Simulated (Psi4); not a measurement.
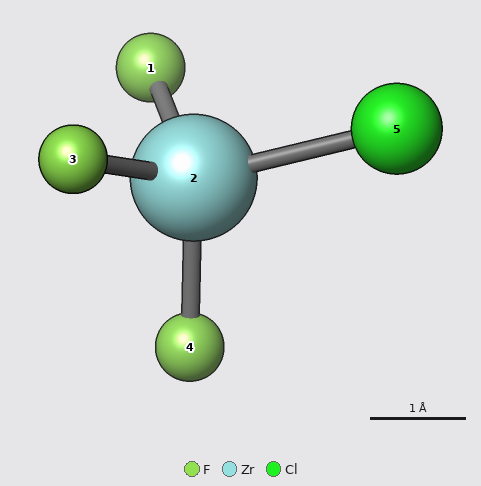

Fig. 1: The structure as given in the input (ball-and-stick view, seen at a tilt; atoms are numbered from 1 in the order of the input). Sticks mark near contacts.

Property calculation, with input and output: ZrClF$_{3}$

System: ZrClF$_{3}$, SMILES [F][Zr]([F])([F])[Cl].
Method: PBE0/def2-TZVPP, RKS, dispersion D4, core potentials def2 (Psi4 1.11).

The geometry was optimised with PBE0/def2-TZVP.

### The input (calc.in)
```
memory 4400 MB

molecule system {
  F     -1.29895805    -1.19916540     3.13471738
  Zr     0.08527956    -0.29083452    -0.02498596
  F      3.52348696    -1.23103941    -0.10262347
  F     -1.64548091    -2.04117822    -2.60547879
  Cl    -0.30447645     4.06908112    -0.64295853
  units au
  symmetry c1
}

set basis def2-TZVPP
set scf_type df
set dft_radial_points 99
set dft_spherical_points 590

energy_value, wavefunction = energy("pbe0-d4", return_wfn=True)
oeprop(wavefunction, "DIPOLE", "MULLIKEN_CHARGES", "LOWDIN_CHARGES", "WIBERG_LOWDIN_INDICES")
```

Command:
```bash
psi4 calc.in calc.out -n 2
```

### The program's output
```
Psi4 1.11 release

   => Loading Basis Set <=

    Name: DEF2-TZVPP
    Role: ORBITAL
    Keyword: BASIS

    !!!  WARNING: ECP capability is in beta. Please check occupations closely.  !!!

   => PBE0-D4(BJ,EEQ)ATM: Empirical Dispersion <=

        a1 =       0.400856
        a2 =       5.029288
       alp =      16.000000
        s6 =       1.000000
        s8 =       1.200655
        s9 =       1.000000
        ga =       3.000000
        gc =       2.000000
        wf =       6.000000

         ---------------------------------------------------------
                                   SCF
                              RKS Reference
                        2 Threads,   4196 MiB Core
         ---------------------------------------------------------

  ==> Geometry <==

    Molecular point group: c1
    Full point group: C1

    Geometry (in Bohr), charge = 0, multiplicity = 1:

       Center              X                  Y                   Z               Mass
    ------------   -----------------  -----------------  -----------------  -----------------
         F           -1.343060337259    -1.370687827262     3.226128743136    18.998403162730
         ZR           0.041177272741    -0.462356947262     0.066425403136    89.904697700000
         F            3.479384672741    -1.402561837262    -0.011212106864    18.998403162730
         F           -1.689583197259    -2.212700647262    -2.514067426864    18.998403162730
         CL          -0.348578737259     3.897558692738    -0.551547166864    34.968852682000

  Running in c1 symmetry.

  Rotational constants: A =      0.09397  B =      0.05749  C =      0.05740 [cm^-1]
  Rotational constants: A =   2817.29018  B =   1723.42977  C =   1720.83483 [MHz]
  Nuclear repulsion =  248.833259689193255

  Charge       = 0
  Multiplicity = 1
  Electrons    = 56
  Nalpha       = 28
  Nbeta        = 28

  ==> Algorithm <==

  SCF Algorithm Type is DF.
  DIIS enabled.
  MOM disabled.
  Fractional occupation disabled.
  Guess Type is SAD.
  Energy threshold   = 1.00e-06
  Density threshold  = 1.00e-06
  Integral threshold = 1.00e-12

  ==> Primary Basis <==

  Basis Set: DEF2-TZVPP
    Blend: DEF2-TZVPP
    Number of shells: 63
    Number of basis functions: 191
    Number of Cartesian functions: 227
    Spherical Harmonics?: true
    Max angular momentum: 4

  Core potential: DEF2-TZVPP
    Number of shells: 4
    Number of ECP primitives: 14
    Number of ECP core electrons: 28
    Max angular momentum: 3

  ==> DFT Potential <==

   => LibXC <=

    Version 7.1.2

   => Composite Functional: PBE0-D4BJEEQATM <=

    PBE0-d4bjeeqatm Hyb-GGA Exchange-Correlation Functional

    Deriv               =              1
    GGA                 =           TRUE
    Meta                =          FALSE

    Exchange Hybrid     =           TRUE
    MP2 Hybrid          =          FALSE

   => Exchange Functionals <=

    0.7500   Perdew, Burke & Ernzerhof

   => Exact (HF) Exchange <=

    0.2500               HF

   => Correlation Functionals <=

    1.0000   Perdew, Burke & Ernzerhof

   => LibXC Density Thresholds  <==

    XC_HYB_GGA_XC_PBEH:  1.00E-15

   => Molecular Quadrature <=

    Radial Scheme          =       TREUTLER
    Pruning Scheme         =           NONE
    Nuclear Scheme         =       TREUTLER

    Blocking Scheme        =         OCTREE
    BS radius alpha        =              1
    Pruning alpha          =              1
    Radial Points          =             99
    Spherical Points       =            590
    Total Points           =         282093
    Total Blocks           =           2150
    Max Points             =            256
    Max Functions          =            172
    Weights Tolerance      =       1.00E-15

   => Loading Basis Set <=

    Name: (DEF2-TZVPP AUX)
    Role: JKFIT
    Keyword: DF_BASIS_SCF

  ==> Integral Setup <==

  DFHelper Memory: AOs need 0.165 GiB; user supplied 2.081 GiB.
  SCF_SUBTYPE=INCORE selected. In-core MEM_DF algorithm will be used.
  Using in-core AOs.

  ==> MemDFJK: Density-Fitted J/K Matrices <==

    J tasked:                   Yes
    K tasked:                   Yes
    wK tasked:                   No
    Memory [MiB]:              2130
    Algorithm:                 Core
    Schwarz Cutoff:           1E-12
    Mask sparsity (%):       9.5173
    Fitting Condition:        1E-10

   => Auxiliary Basis Set <=

  Basis Set: (DEF2-TZVPP AUX)
    Blend: DEF2-UNIVERSAL-JKFIT
    Number of shells: 162
    Number of basis functions: 614
    Number of Cartesian functions: 818
    Spherical Harmonics?: true
    Max angular momentum: 6

  Cached 100.0% of DFT collocation blocks in 0.993 [GiB].

  Minimum eigenvalue in the overlap matrix is 2.3915520878E-03.
  Reciprocal condition number of the overlap matrix is 5.3902657094E-04.
    Using symmetric orthogonalization.

  ==> Pre-Iterations <==

  SCF Guess: Superposition of Atomic Densities via on-the-fly atomic UHF (no occupation information).

   -------------------------
    Irrep   Nso     Nmo
   -------------------------
     A        191     191
   -------------------------
    Total     191     191
   -------------------------

  ==> Iterations <==

                           Total Energy        Delta E     RMS |[F,P]|

   @DF-RKS iter SAD:  -805.97236804459919   -8.05972e+02   0.00000e+00
   @DF-RKS iter   1:  -806.58086027315449   -6.08492e-01   4.70327e-03 DIIS/ADIIS
   @DF-RKS iter   2:  -805.40483742587128    1.17602e+00   1.10928e-02 DIIS/ADIIS
   @DF-RKS iter   3:  -806.82663158865034   -1.42179e+00   8.51504e-04 DIIS/ADIIS
   @DF-RKS iter   4:  -806.83564986371516   -9.01828e-03   2.53173e-04 DIIS/ADIIS
   @DF-RKS iter   5:  -806.83648180310604   -8.31939e-04   6.03871e-05 DIIS
   @DF-RKS iter   6:  -806.83652718196868   -4.53789e-05   1.64929e-05 DIIS
   @DF-RKS iter   7:  -806.83652957921367   -2.39724e-06   9.17587e-06 DIIS
   @DF-RKS iter   8:  -806.83653051875910   -9.39545e-07   9.81993e-07 DIIS
  Energy and wave function converged.

  ==> Post-Iterations <==

   Electrons on quadrature grid:
      Ntotal   =   56.0000144254 ; deviation = 1.443e-05

    Orbital Energies [Eh]
    ---------------------

    Doubly Occupied:

       1A   -101.711814     2A    -24.779313     3A    -24.779160
       4A    -24.779066     5A     -9.539430     6A     -7.268935
       7A     -7.267342     8A     -7.267340     9A     -2.236266
      10A     -1.397770    11A     -1.397703    12A     -1.372440
      13A     -1.193824    14A     -1.166925    15A     -1.166707
      16A     -0.841494    17A     -0.499710    18A     -0.499593
      19A     -0.489988    20A     -0.480754    21A     -0.480713
      22A     -0.464844    23A     -0.452942    24A     -0.452840
      25A     -0.452796    26A     -0.401581    27A     -0.367323
      28A     -0.367296

    Virtual:

      29A     -0.063119    30A     -0.062917    31A     -0.035499
      32A     -0.024147    33A     -0.012948    34A     -0.012775
      35A      0.032553    36A      0.034438    37A      0.034453
      38A      0.121068    39A      0.155532    40A      0.155614
      41A      0.161103    42A      0.170407    43A      0.170576
      44A      0.201863    45A      0.201947    46A      0.211533
      47A      0.318009    48A      0.351535    49A      0.351584
      50A      0.378617    51A      0.378694    52A      0.448765
      53A      0.450271    54A      0.450407    55A      0.470402
      56A      0.526027    57A      0.526304    58A      0.562936
      59A      0.607807    60A      0.623401    61A      0.651355
      62A      0.651546    63A      0.686501    64A      0.686874
      65A      0.710327    66A      0.710400    67A      0.722511
      68A      0.763329    69A      0.763518    70A      0.788343
      71A      0.821693    72A      0.833375    73A      0.833462
      74A      0.852225    75A      0.852777    76A      0.919613
      77A      0.949617    78A      0.957762    79A      0.958398
      80A      1.134084    81A      1.135010    82A      1.172795
      83A      1.182066    84A      1.211508    85A      1.212018
      86A      1.260592    87A      1.318990    88A      1.319303
      89A      1.478843    90A      1.495850    91A      1.539267
      92A      1.539493    93A      1.542823    94A      1.618059
      95A      1.618685    96A      1.620081    97A      1.622903
      98A      1.649323    99A      1.649524   100A      1.773889
     101A      1.773929   102A      1.863319   103A      1.863464
     104A      1.971663   105A      2.033994   106A      2.080825
     107A      2.090985   108A      2.091930   109A      2.106394
     110A      2.125175   111A      2.152905   112A      2.154042
     113A      2.212351   114A      2.213014   115A      2.254147
     116A      2.254221   117A      2.278688   118A      2.459913
     119A      2.461769   120A      2.504457   121A      2.505098
     122A      2.512575   123A      2.642757   124A      2.655046
     125A      2.655119   126A      2.689748   127A      2.715782
     128A      2.716110   129A      3.002567   130A      3.341729
     131A      3.343901   132A      3.344615   133A      3.402534
     134A      3.403127   135A      3.413002   136A      3.662974
     137A      3.823922   138A      3.824059   139A      4.094586
     140A      4.095095   141A      4.212869   142A      6.855613
     143A      6.855638   144A      6.859472   145A      6.859665
     146A      6.859722   147A      6.864664   148A      6.864806
     149A      6.864892   150A      6.867696   151A      6.873075
     152A      6.873152   153A      6.873427   154A      6.888260
     155A      6.898710   156A      6.898841   157A      6.903813
     158A      6.903969   159A      6.912913   160A      6.925310
     161A      6.925354   162A      6.955666   163A      8.072260
     164A      8.072286   165A      8.187905   166A      8.187943
     167A      8.216779   168A      8.312890   169A      8.333972
     170A      8.334469   171A      8.346394   172A      8.380941
     173A      8.381735   174A      8.568008   175A      8.568864
     176A      8.591106   177A      8.692323   178A      8.692733
     179A      8.700081   180A      8.731118   181A      8.731241
     182A      8.755227   183A     10.803724   184A     10.803818
     185A     11.060987   186A     20.113503   187A     25.108321
     188A     56.947069   189A     56.947807   190A     57.072838
     191A     72.465503

    Final Occupation by Irrep:
              A
    DOCC [    28 ]
    NA   [    28 ]
    NB   [    28 ]

  @DF-RKS Final Energy:  -806.83653051875910

   => Energetics <=

    Nuclear Repulsion Energy =            248.8332596891932553
    One-Electron Energy =               -1629.1346204400440456
    Two-Electron Energy =                 622.9070646254241410
    DFT Exchange-Correlation Energy =     -49.4387213830041503
    Empirical Dispersion Energy =          -0.0035130103283285
    VV10 Nonlocal Energy =                  0.0000000000000000
    Total Energy =                       -806.8365305187591048

Computation Completed

Properties will be evaluated at   0.000000,   0.000000,   0.000000 [a0]

Properties computed using the SCF density matrix

 Multipole Moments:

 ------------------------------------------------------------------------------------
     Multipole            Electronic (a.u.)      Nuclear  (a.u.)        Total (a.u.)
 ------------------------------------------------------------------------------------

 L = 1.  Multiply by 2.5417464519 to convert [e a0] to [Debye]
 Dipole X            :          1.4153865           -1.4110410            0.0043454
 Dipole Y            :        -15.8812353           15.8366616           -0.0445737
 Dipole Z            :          2.2804900           -2.2715541            0.0089359
 Magnitude           :                                                    0.0456678

 ------------------------------------------------------------------------------------

	total time  =          7 seconds =       0.12 minutes

Properties will be evaluated at   0.000000,   0.000000,   0.000000 [a0]
OEProp: No title given, name of density matrix used for the following properties is 'SCF density'

 Multipole Moments:

 ------------------------------------------------------------------------------------
     Multipole            Electronic (a.u.)      Nuclear  (a.u.)        Total (a.u.)
 ------------------------------------------------------------------------------------

 L = 1.  Multiply by 2.5417464519 to convert [e a0] to [Debye]
 Dipole X            :          1.4153865           -1.4110410            0.0043454
 Dipole Y            :        -15.8812353           15.8366616           -0.0445737
 Dipole Z            :          2.2804900           -2.2715541            0.0089359
 Magnitude           :                                                    0.0456678

 ------------------------------------------------------------------------------------
  Mulliken Charges: (a.u.)
   Center  Symbol    Alpha    Beta     Spin     Total
       1     F     4.68060  4.68060  0.00000 -0.36121
       2    ZR     5.30937  5.30937  0.00000  1.38125
       3     F     4.68031  4.68031  0.00000 -0.36062
       4     F     4.68042  4.68042  0.00000 -0.36084
       5    CL     8.64929  8.64929  0.00000 -0.29858

   Total alpha = 28.00000, Total beta = 28.00000, Total charge =  0.00000

  Lowdin Charges: (a.u.)
   Center  Symbol    Alpha    Beta     Spin     Total
       1     F     4.47018  4.47018  0.00000  0.05964
       2    ZR     6.27090  6.27090  0.00000 -0.54179
       3     F     4.46963  4.46963  0.00000  0.06074
       4     F     4.46987  4.46987  0.00000  0.06027
       5    CL     8.31943  8.31943  0.00000  0.36114

  Total alpha = 28.00000, Total beta = 28.00000, Total charge =  0.00000

  Wiberg Bond Indices using Orthogonal Lowdin Orbitals:

  Irrep: 1 Size: 5 x 5

                 1                   2                   3                   4                   5

    1     0.00000000000000     1.94944338954421     0.01840953337240     0.01838163734289     0.02296626994577
    2     1.94944338954421     0.00000000000000     1.95162350635043     1.95057578193458     2.20490967960557
    3     0.01840953337240     1.95162350635043     0.00000000000000     0.01847733818470     0.02298524132638
    4     0.01838163734289     1.95057578193458     0.01847733818470     0.00000000000000     0.02301359686113
    5     0.02296626994577     2.20490967960557     0.02298524132638     0.02301359686113     0.00000000000000

  Atomic Valences:

 #  #
 Irrep: 1
      1:    2.009200830205274
      2:    8.056552357434786
      3:    2.011495619233916
      4:    2.010448354323292
      5:    2.273874787738852

    Psi4 run time: 0:00:06.42
```

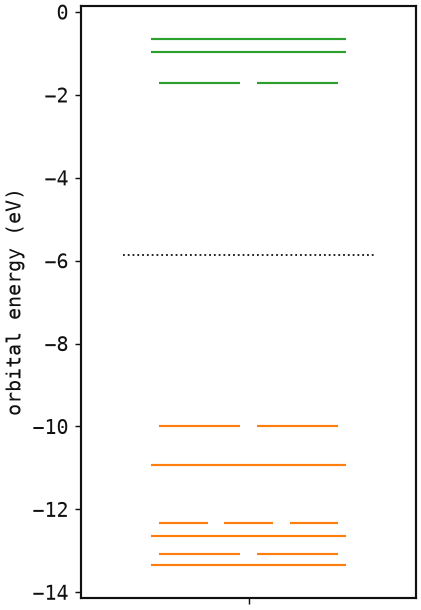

Fig. 2: Orbital energies near the frontier; the dotted line parts filled from empty levels, and levels within 0.02 eV of each other stand side by side. Highest filled −9.99 eV, lowest empty −1.72 eV, 8.27 eV apart.

### Key numbers

- outcome: converged
- total energy: −806.836531 hartree
- dispersion energy: −0.003513 hartree
- basis functions: 191
- HOMO: −9.99 eV
- LUMO: −1.72 eV
- dipole moment: 0.12 D
- hardware: 2 threads of AMD EPYC (Zen 5), 32 GiB of memory available, shared host
- wall time: 7.2 s (CPU time 20 s)
- peak memory: 1.4 GiB
